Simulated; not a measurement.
## How Ag(111) screens a field: atoms held, field 0

Plane-wave DFT, PBE, built-in PAW.

A sawtooth potential applies the field, turning back in the middle of the vacuum. With the dipole correction the typed value is the field outside the slab. The induced dipole is small, so the SCF threshold is tight.

Contents of input.yaml:

```yaml
crystal:
  lattice:
    - [2.8920667351, 0.0, 0.0]
    - [1.4460333675, 2.504603262, 0.0]
    - [0.0, 0.0, 27.4454504039]
  atoms:
    - { symbol: Ag, position: [0.6666666667, 0.6666666667, 0.3279232028] }
    - { symbol: Ag, position: [0.0, 0.0, 0.4139616014] }
    - { symbol: Ag, position: [0.3333333333, 0.3333333333, 0.5] }
    - { symbol: Ag, position: [0.6666666667, 0.6666666667, 0.5860383986] }
    - { symbol: Ag, position: [0.0, 0.0, 0.6720767972] }
kpoints:
  mp_grid: { grid: [24, 24, 1] }
hamiltonian:
  xc: pbe
scf:
  occupations: { method: fermi_dirac, width: 0.1 }
  convergence: { dr2_threshold: 1.0e-10 }
efield:
  axis: 3
  dipole_correction: true
  ramp_position: 0.97
  ramp_width: 0.06
  amplitude: 0
output:
  forces: true
  write_potential: true
  write_density: true
  volumetric_format: npy
```

On the command line:

```
dft run input.yaml --threads 4 --pin off --max-ram 6144MiB --backend cpu --events-out ev --progress --plain --runs-dir out
```

Before running it: what should come out for the work function, upper face; and electron's electrostatic potential energy less the Fermi level against z?

In the vacuum the potential turns flat, and its height over the Fermi level, 4.46 eV, is the work function of the face beside that plateau.

Numbers from this step:

```
work function, upper face : 4.456 eV
dipole along the normal   : 7.19e-9 e·Å
```

Running mean over 2.361 Å of the planar mean; the ramp of the sawtooth is left out. Table of electron's electrostatic potential energy less the Fermi level by z:

| z (Å) | electron's electrostatic potential energy less the Fermi level (eV) |
| --- | --- |
| 4 | 4.46 |
| 6 | 4.38 |
| 8 | -2.23 |
| 10 | -6.04 |
| 12 | -6.10 |
| 14 | -6.09 |
| 16 | -6.11 |
| 18 | -5.98 |
| 20 | 1.56 |
| 22 | 4.44 |
| 24 | 4.46 |

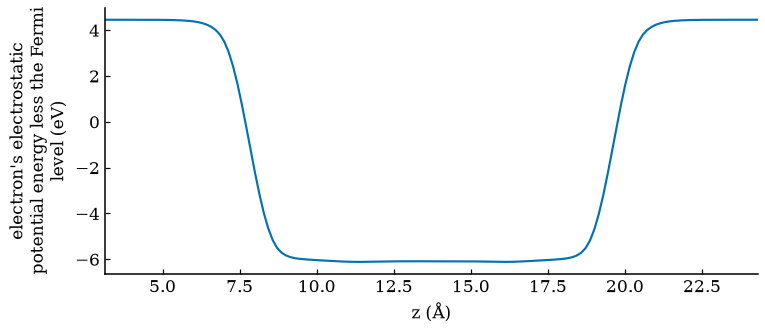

Electron's electrostatic potential energy less the Fermi level against z.

Force by atom:

| atom | x (eV/Å) | y (eV/Å) | z (eV/Å) | size |
| --- | --- | --- | --- | --- |
| Ag1 | 0.000 | 0.000 | -0.167 | 0.167 |
| Ag2 | 0.000 | 0.000 | 0.011 | 0.011 |
| Ag3 | 0.000 | 0.000 | 0.000 | 0.000 |
| Ag4 | 0.000 | 0.000 | -0.011 | 0.011 |
| Ag5 | 0.000 | 0.000 | 0.167 | 0.167 |

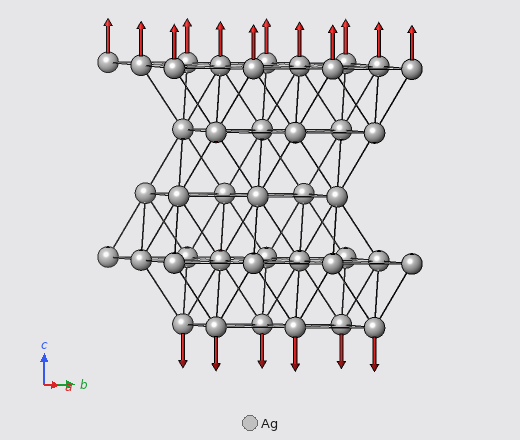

Force as arrows, the longest 0.167 eV/Å. 2×3×1 cells are drawn. Some periodic images of atoms are drawn too.

Run time: 38 s on 4 threads of Arm Neoverse N1, shared host (SCF, PBE, Ag, 5 atoms, k-mesh 24×24×1, cutoff 420 eV).

[Logs are printed without paths, hosts, clocks, repeated set-up lines and the standing remarks that a program may print on its own settings, such as how far it seeks lower states.]

[Hosts, paths, dates, database ids (printed as entryN), source tags and the programs' standing remarks are cut or masked in the printed files.]

[Maps of the electrostatic potential energy from the program leave out the sawtooth potential of an applied field or a dipole correction, so their vacuum need not be flat; planar profiles and work functions include it.]
